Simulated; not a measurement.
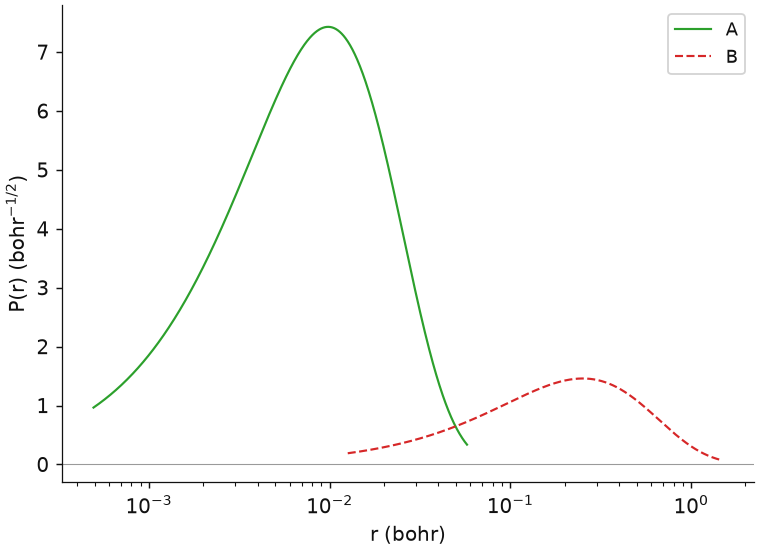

Two nuclei with the same 1 electrons, 1s1 (high spin), were computed: Be³⁺; No¹⁰¹⁺. Computed with the in-house radial solver: non-relativistic Kohn-Sham, exchange-only LDA, spin-polarised, spherical densities, point nucleus.

The plot shows P(r) = r R(r) of the 1s up orbital in both runs.

Q: Which curve belongs to which run?

Answer: A is No¹⁰¹⁺ (⟨r⟩ = 0.0147 bohr, eigenvalue −140.8 keV); B is Be³⁺ (⟨r⟩ = 0.381 bohr, eigenvalue −188.9 eV). The larger nuclear charge pulls the orbital in.

Of two timed runs behind this, the shorter took 0.07 s of wall time and the longer 0.08 s, on one thread (processor not recorded).
